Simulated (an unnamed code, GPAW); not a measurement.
# 1T-HfS2 under 1T-MnSeTe, AA in an electric field, part 2 of 3

Wanted: the out-of-plane polarisability of 1T-HfS2 under 1T-MnSeTe, AA.

GPAW 26.7.0 and the unnamed code; unnamed-code plane waves; layer without images along its normal, relaxation of atoms and in-plane cell, with D3(BJ) dispersion (the session's first sound run).

So far. Step 2 (Relaxation): The relaxation lowered the energy of the cell by 0.451 eV.

**3. Plane waves, PBE**

With the geometry fixed, the planar mean of the potential gives the vacuum level on each side.

This step: GPAW, PAW setups; slab in vacuum (GPAW 26.7.0).

The cell differs from the one that the last finished run ended in (c 42.365 → 27.054 Å).

Input file run.py:

```python
import json
import numpy as np
from ase import Atoms
from gpaw import GPAW, PW

slab = Atoms(
    ['S', 'Hf', 'S', 'Te', 'Mn', 'Se'],
    positions=[
        [1.81128, 1.04574, 9.00000],
        [0.00000, -0.00000, 10.44889],
        [0.00000, 2.09149, 11.91372],
        [1.81128, 1.04574, 14.98475],
        [-0.00000, 0.00000, 16.70256],
        [0.00000, 2.09149, 18.05418]],
    cell=[[3.62256, 0.0, -0.0], [-1.81128, 3.13723, 0.0], [-0.0, 0.0, 27.0542]],
    pbc=[True, True, False],
    magmoms=[0.0, 0.0, 0.0, 0.0, 4.0, 0.0])

slab.calc = GPAW(mode=PW(400), xc='PBE', kpts={'size': (9, 9, 1), 'gamma': True},
                 occupations={'name': 'fermi-dirac', 'width': 0.05}, nbands='140%',
                 convergence={'density': 1e-05}, maxiter=200,
                 poissonsolver={'dipolelayer': 'xy'},
                 symmetry={'tolerance': 1e-3}, txt='slab.txt')
result = {}
energy = slab.get_potential_energy()
fermi = slab.calc.get_fermi_level()
v = slab.calc.get_electrostatic_potential().mean((0, 1)) - fermi
n = slab.calc.get_pseudo_density().mean((0, 1))
L = slab.cell[2, 2]
z = np.arange(len(v)) * L / len(v)
low, high = slab.positions[:, 2].min(), slab.positions[:, 2].max()
below, above = np.interp([low - 6.8, high + 6.8], z, v)
slopes = [np.interp(x, z, np.gradient(v, z)) for x in (low - 6.8, high + 6.8)]
eps = np.array([[slab.calc.get_eigenvalues(k, s) for k in range(len(slab.calc.get_ibz_k_points()))]
                for s in range(slab.calc.get_number_of_spins())]) - fermi
top, bottom = eps[eps < 0].max(), eps[eps > 0].min()
dipole = slab.get_dipole_moment()[2]
print(f'energy {energy:.4f} eV, Fermi level {fermi:.4f} eV, dipole {dipole:.5f} e A')
print(f'potential 6.8 A off the faces, from the Fermi level: lower {below:.4f} eV, upper {above:.4f} eV')
print(f'slope of the potential there: lower {slopes[0]:.5f}, upper {slopes[1]:.5f} eV/A')
print(f'nearest levels on the mesh: {top:.4f} and {bottom:.4f} eV')
print('magnetic moment', round(slab.get_magnetic_moment(), 3))
result.update(energy=energy, fermi=fermi, dipole=dipole, below=below, above=above, slopes=slopes, edges=[top, bottom],
              z=z.tolist(), v=v.tolist(), n=n.tolist(), positions=slab.positions.tolist(),
              forces=slab.get_forces(apply_constraint=False).tolist(), moments=slab.get_magnetic_moments().tolist())
json.dump(result, open('result.json', 'w'))
```

Launch:

```console
> OMP_NUM_THREADS=1 OPENBLAS_NUM_THREADS=1 python run.py
```

Log:

```text
energy -37.7235 eV, Fermi level 0.0176 eV, dipole 0.00447 e A
potential 6.8 A off the faces, from the Fermi level: lower 5.1903 eV, upper 5.1131 eV
slope of the potential there: lower 0.00004, upper -0.00005 eV/A
nearest levels on the mesh: -0.0018 and 0.0327 eV
magnetic moment 2.905
```

This step gave:

```yaml
dipole_along_the_normal: 0.004474 e·Å
levels_nearest_the_fermi_level_on_the_mesh: -0.001798, 0.03267 eV from the Fermi level
upper_work_function: 5.113 eV
lower_work_function: 5.190 eV
site_moments: -2.96e-4, 0.001854, -0.001608, -0.09352, 2.958, -0.04708 μB
sum_of_the_site_moments: 2.818 μB
```

The electrostatic potential energy of an electron (without an applied field's), less the Fermi level, planar mean oscillates, so the rows of the table below give means over windows of 2 Å about each position, cut where the curve ends. Its maxima inside the range that stand out by 2 % of the span (Å: eV): 9.6: -6.93, 11.3: -6.83, 13.3: 3.74, 15.9: -3.56, 17.3: -5.60. Its minima: 9.0: -14.4, 10.5: -18.1, 11.9: -14.6, 15.0: -19.7, 16.7: -9.61, 18.1: -16.6.

Table of electrostatic potential energy of an electron (without an applied field's), less the Fermi level, planar mean by z; means over each step:

| z (Å) | electrostatic potential energy of an electron (without an applied field's), less the Fermi level, planar mean (eV) |
| --- | --- |
| 0 | 5.18 |
| 2 | 5.19 |
| 4 | 5.19 |
| 6 | 5.18 |
| 8 | 0.326 |
| 10 | -12.4 |
| 12 | -6.38 |
| 14 | -3.33 |
| 16 | -8.85 |
| 18 | -7.88 |
| 20 | 4.64 |
| 22 | 5.11 |
| 24 | 5.11 |
| 26 | 5.11 |

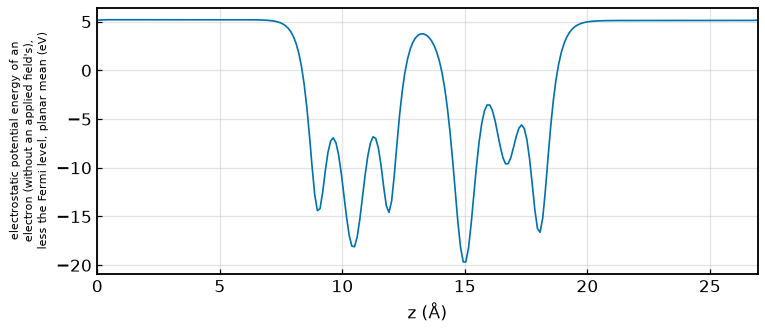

Electrostatic potential energy of an electron (without an applied field's), less the Fermi level, planar mean, plotted against z.

The pseudo valence density, planar mean oscillates, so the rows of the table below give means over windows of 2 Å about each position, cut where the curve ends. Its maxima inside the range that stand out by 2 % of the span (Å: e/Å³): 10.4: 0.923, 14.5: 0.284, 16.7: 1.61, 18.4: 0.323. Its minima: 13.4: 0.0537, 14.9: 0.102, 18.2: 0.223.

Pseudo valence density, planar mean against z; means over each step:

```
z (Å)  pseudo valence density, planar mean (e/Å³)
    4                                           0
    6                                      6.7e-4
    8                                       0.143
   10                                       0.583
   12                                       0.320
   14                                       0.144
   16                                       0.658
   18                                       0.372
   20                                      0.0234
   22                                      6.6e-5
```

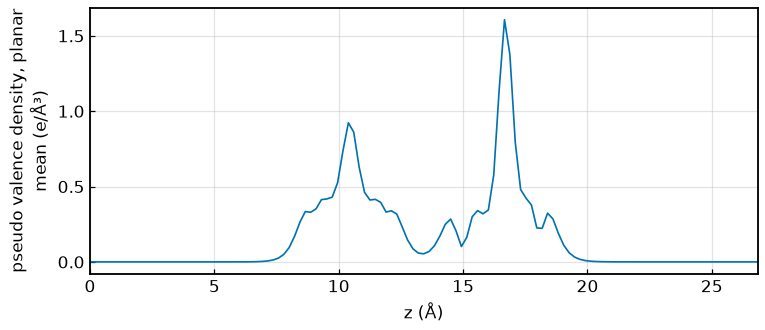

Pseudo valence density, planar mean, plotted against z.

Site moment by atom:

| atom | site moment (μB) |
| --- | --- |
| S1 | 0.00 |
| Hf2 | 0.00 |
| S3 | 0.00 |
| Te4 | -0.09 |
| Mn5 | 2.96 |
| Se6 | -0.05 |

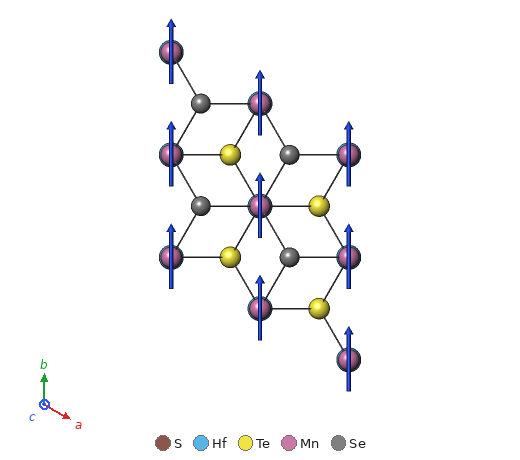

Site moment as arrows, the longest 2.96 μB. Up and down stand for the sign. Arrows give size and sign along the axis of quantisation, drawn up and down the page. S lies hidden behind other atoms in this view. 2×2×1 cells are drawn. Some periodic images of atoms are drawn too.

Force by atom:

```
atom  x (eV/Å)  y (eV/Å)  z (eV/Å)   size
  S1     0.000     0.000    -0.116  0.116
 Hf2     0.000     0.000    -0.077  0.077
  S3     0.000     0.000     0.007  0.007
 Te4     0.000     0.000     0.578  0.578
 Mn5     0.000     0.000    -0.197  0.197
 Se6     0.000     0.000    -0.195  0.195
```

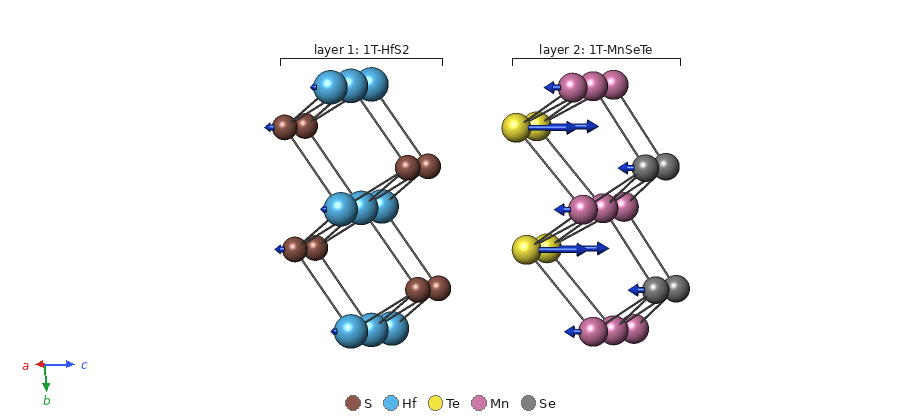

Force as arrows, the longest 0.578 eV/Å. 2×2×1 cells are drawn. Some periodic images of atoms are drawn too.

The potential is flat to 4.9e-5 eV/Å where it is read, so the vacuum is wide enough. The geometry is the other program's minimum (found with a dispersion term); here the largest force on a free atom is 0.58 eV/Å.

**4. In a field**

A uniform field along the normal polarises the slab; the atoms stay fixed, so this is the electronic response alone.

Changes to run.py since step 3:

```diff
@@ -4,2 +4,3 @@
 from gpaw import GPAW, PW
+from gpaw.external import ConstantElectricField
 
@@ -22,2 +23,3 @@
                  poissonsolver={'dipolelayer': 'xy'},
+                 external=ConstantElectricField(-0.2, [0, 0, 1]),
                  symmetry={'tolerance': 1e-3}, txt='slab.txt')
```

Log:

```text
energy -37.7361 eV, Fermi level -0.0014 eV, dipole -0.13382 e A
potential 6.8 A off the faces, from the Fermi level: lower 4.1161 eV, upper 6.2469 eV
slope of the potential there: lower 0.00004, upper -0.00005 eV/A
nearest levels on the mesh: -0.0070 and 0.0505 eV
magnetic moment 2.908
```

Numbers from this step:

* dipole along the normal: -0.1338 e·Å
* levels nearest the Fermi level on the mesh: -0.007003, 0.05054 eV from the Fermi level
* site moments: -3.41e-4, 0.001436, -0.001628, -0.09417, 2.960, -0.04583 μB
* sum of the site moments: 2.819 μB
* potential below the slab, the applied field's own ramp left out: 4.116 eV from the Fermi level
* potential above the slab, the applied field's own ramp left out: 6.247 eV from the Fermi level

The electrostatic potential energy of an electron (without an applied field's), less the Fermi level, planar mean oscillates, so the rows of the table below give means over windows of 2 Å about each position, cut where the curve ends. Its maxima inside the range that stand out by 2 % of the span (Å: eV): 9.6: -7.69, 11.3: -7.28, 13.3: 3.70, 16.0: -3.07, 17.3: -4.85, 23.5: 6.25. Its minima: 9.0: -15.3, 10.5: -18.7, 11.9: -14.9, 14.9: -19.4, 16.7: -8.99, 18.1: -15.7.

Table of electrostatic potential energy of an electron (without an applied field's), less the Fermi level, planar mean by z; means over each step:

```
z (Å)  electrostatic potential energy of an electron (without an applied field's), less the Fermi level, planar mean (eV)
    0                                                                                                                4.32
    2                                                                                                                4.12
    4                                                                                                                4.12
    6                                                                                                                4.11
    8                                                                                                              -0.680
   10                                                                                                               -13.1
   12                                                                                                               -6.68
   14                                                                                                               -3.24
   16                                                                                                               -8.35
   18                                                                                                               -7.00
   20                                                                                                                5.75
   22                                                                                                                6.25
   24                                                                                                                6.25
   26                                                                                                                6.19
```

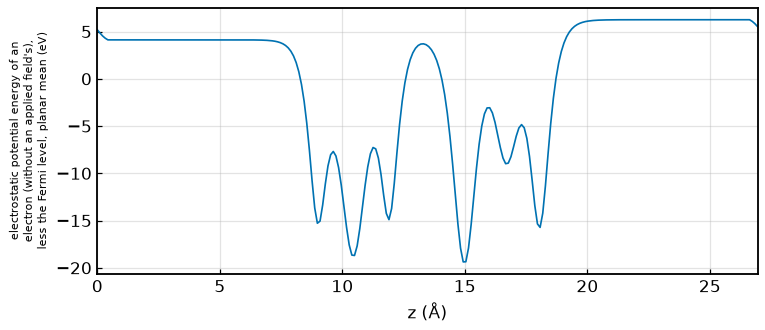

Electrostatic potential energy of an electron (without an applied field's), less the Fermi level, planar mean against z.

Force by atom:

| atom | x (eV/Å) | y (eV/Å) | z (eV/Å) | size |
| --- | --- | --- | --- | --- |
| S1 | 0.000 | 0.000 | -0.082 | 0.082 |
| Hf2 | 0.000 | 0.000 | -0.122 | 0.122 |
| S3 | 0.000 | 0.000 | 0.016 | 0.016 |
| Te4 | 0.000 | -0.001 | 0.577 | 0.577 |
| Mn5 | 0.000 | 0.001 | -0.205 | 0.205 |
| Se6 | 0.000 | 0.000 | -0.184 | 0.184 |

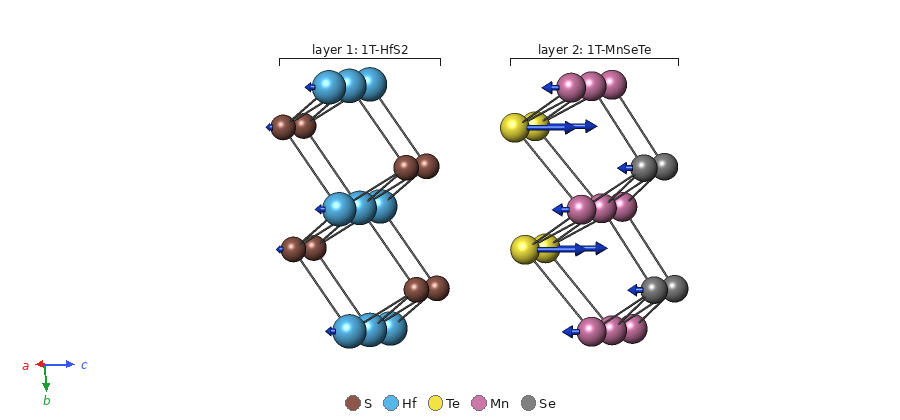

Force as arrows, the longest 0.577 eV/Å. 2×2×1 cells are drawn. Some periodic images of atoms are drawn too.

The dipole is now -0.134 e Å, against 0.0045 in the run without a field.

**5. Field on**

Changes to run.py since step 4:

```diff
@@ -23,3 +23,3 @@
                  poissonsolver={'dipolelayer': 'xy'},
-                 external=ConstantElectricField(-0.2, [0, 0, 1]),
+                 external=ConstantElectricField(-0.1, [0, 0, 1]),
                  symmetry={'tolerance': 1e-3}, txt='slab.txt')
```

Log:

```text
energy -37.7261 eV, Fermi level 0.0087 eV, dipole -0.06449 e A
potential 6.8 A off the faces, from the Fermi level: lower 4.6524 eV, upper 5.6791 eV
slope of the potential there: lower 0.00004, upper -0.00005 eV/A
nearest levels on the mesh: -0.0042 and 0.0413 eV
magnetic moment 2.907
```

Numbers from this step:

```
dipole along the normal                                         : -0.06449 e·Å
levels nearest the Fermi level on the mesh                      : -0.004224, 0.04125 eV from the Fermi level
site moments                                                    : -3.18e-4, 0.001651, -0.001619, -0.09385, 2.959, -0.04646 μB
sum of the site moments                                         : 2.818 μB
potential below the slab, the applied field's own ramp left out : 4.652 eV from the Fermi level
potential above the slab, the applied field's own ramp left out : 5.679 eV from the Fermi level
```

The electrostatic potential energy of an electron (without an applied field's), less the Fermi level, planar mean oscillates, so the rows of the table below give means over windows of 2 Å about each position, cut where the curve ends. Its maxima inside the range that stand out by 2 % of the span (Å: eV): 9.6: -7.31, 11.3: -7.05, 13.3: 3.72, 16.0: -3.32, 17.3: -5.23. Its minima: 9.0: -14.8, 10.5: -18.4, 11.9: -14.7, 14.9: -19.5, 16.7: -9.30, 18.1: -16.2.

Table of electrostatic potential energy of an electron (without an applied field's), less the Fermi level, planar mean by z; means over each step:

```
z (Å)  electrostatic potential energy of an electron (without an applied field's), less the Fermi level, planar mean (eV)
    0                                                                                                                4.75
    2                                                                                                                4.65
    4                                                                                                                4.65
    6                                                                                                                4.64
    8                                                                                                              -0.178
   10                                                                                                               -12.7
   12                                                                                                               -6.53
   14                                                                                                               -3.28
   16                                                                                                               -8.60
   18                                                                                                               -7.44
   20                                                                                                                5.20
   22                                                                                                                5.68
   24                                                                                                                5.68
   26                                                                                                                5.65
```

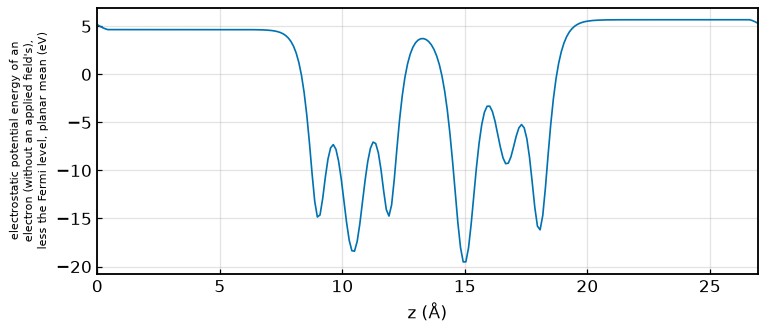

Electrostatic potential energy of an electron (without an applied field's), less the Fermi level, planar mean against z.

Force by atom:

| atom | x (eV/Å) | y (eV/Å) | z (eV/Å) | size |
| --- | --- | --- | --- | --- |
| S1 | 0.000 | 0.000 | -0.099 | 0.099 |
| Hf2 | 0.000 | 0.000 | -0.099 | 0.099 |
| S3 | 0.000 | 0.000 | 0.012 | 0.012 |
| Te4 | 0.000 | -0.001 | 0.578 | 0.578 |
| Mn5 | 0.000 | 0.001 | -0.201 | 0.201 |
| Se6 | 0.000 | 0.000 | -0.190 | 0.190 |

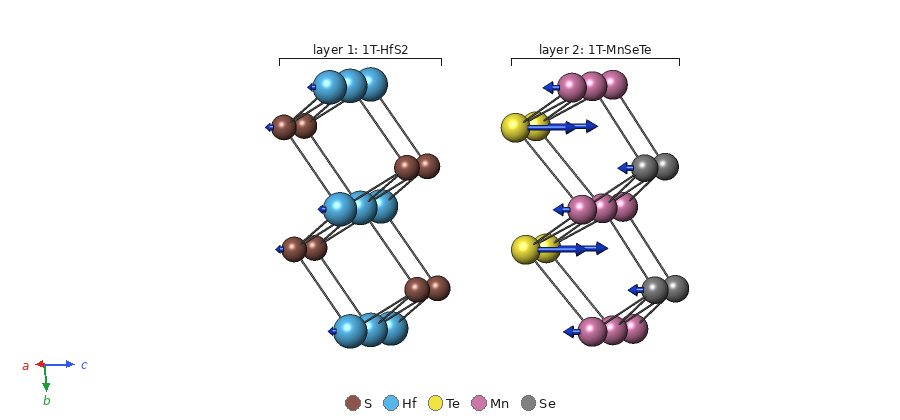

Force as arrows, the longest 0.578 eV/Å. 2×2×1 cells are drawn. Some periodic images of atoms are drawn too.

The dipole is now -0.0645 e Å, against 0.0045 in the run without a field.

**6. In a field**

Changes to run.py since step 5:

```diff
@@ -23,3 +23,3 @@
                  poissonsolver={'dipolelayer': 'xy'},
-                 external=ConstantElectricField(-0.1, [0, 0, 1]),
+                 external=ConstantElectricField(-0.05, [0, 0, 1]),
                  symmetry={'tolerance': 1e-3}, txt='slab.txt')
```

Log:

```text
energy -37.7237 eV, Fermi level 0.0133 eV, dipole -0.02982 e A
potential 6.8 A off the faces, from the Fermi level: lower 4.9212 eV, upper 5.3959 eV
slope of the potential there: lower 0.00004, upper -0.00004 eV/A
nearest levels on the mesh: -0.0029 and 0.0369 eV
magnetic moment 2.906
```

**7. Field on**

Changes to run.py since step 6:

```diff
@@ -23,3 +23,3 @@
                  poissonsolver={'dipolelayer': 'xy'},
-                 external=ConstantElectricField(-0.05, [0, 0, 1]),
+                 external=ConstantElectricField(0.05, [0, 0, 1]),
                  symmetry={'tolerance': 1e-3}, txt='slab.txt')
```

Log:

```text
energy -37.7242 eV, Fermi level 0.0218 eV, dipole 0.03952 e A
potential 6.8 A off the faces, from the Fermi level: lower 5.4598 eV, upper 4.8306 eV
slope of the potential there: lower 0.00004, upper -0.00005 eV/A
nearest levels on the mesh: -0.0002 and 0.0286 eV
magnetic moment 2.905
```

**8. Field on**

Changes to run.py since step 7:

```diff
@@ -23,3 +23,3 @@
                  poissonsolver={'dipolelayer': 'xy'},
-                 external=ConstantElectricField(0.05, [0, 0, 1]),
+                 external=ConstantElectricField(0.1, [0, 0, 1]),
                  symmetry={'tolerance': 1e-3}, txt='slab.txt')
```

Log:

```text
energy -37.7270 eV, Fermi level 0.0256 eV, dipole 0.07418 e A
potential 6.8 A off the faces, from the Fermi level: lower 5.7297 eV, upper 4.5486 eV
slope of the potential there: lower 0.00004, upper -0.00005 eV/A
nearest levels on the mesh: -0.1134 and 0.0007 eV
magnetic moment 2.904
```

The electrostatic potential energy of an electron (without an applied field's), less the Fermi level, planar mean oscillates, so the rows of the table below give means over windows of 2 Å about each position, cut where the curve ends. Its maxima inside the range that stand out by 2 % of the span (Å: eV): 4.5: 5.73, 9.6: -6.55, 11.3: -6.60, 13.2: 3.77, 15.9: -3.80, 17.3: -5.98. Its minima: 9.0: -14.0, 10.5: -17.8, 11.9: -14.4, 15.0: -19.8, 16.7: -9.92, 18.1: -17.1.

The electrostatic potential energy of an electron (without an applied field's), less the Fermi level, planar mean by z; means over each step:

```csv
z (Å),"electrostatic potential energy of an electron (without an applied field's), less the Fermi level, planar mean (eV)"
0,5.62
2,5.73
4,5.73
6,5.72
8,0.831
10,-12.1
12,-6.22
14,-3.38
16,-9.09
18,-8.32
20,4.09
22,4.55
24,4.55
26,4.58
```

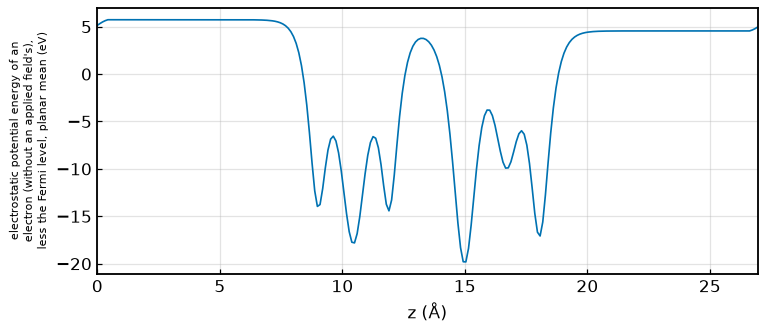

Electrostatic potential energy of an electron (without an applied field's), less the Fermi level, planar mean against z.

The dipole is now 0.0742 e Å, against 0.0045 in the run without a field.

(Part 2 of 3 ends here.)

[Logs are printed without paths, hosts, clocks, repeated set-up lines and the standing remarks that a program may print on its own settings, such as how far it seeks lower states.]

[Hosts, paths, dates, database ids (printed as entryN), source tags and the programs' standing remarks are cut or masked in the printed files.]
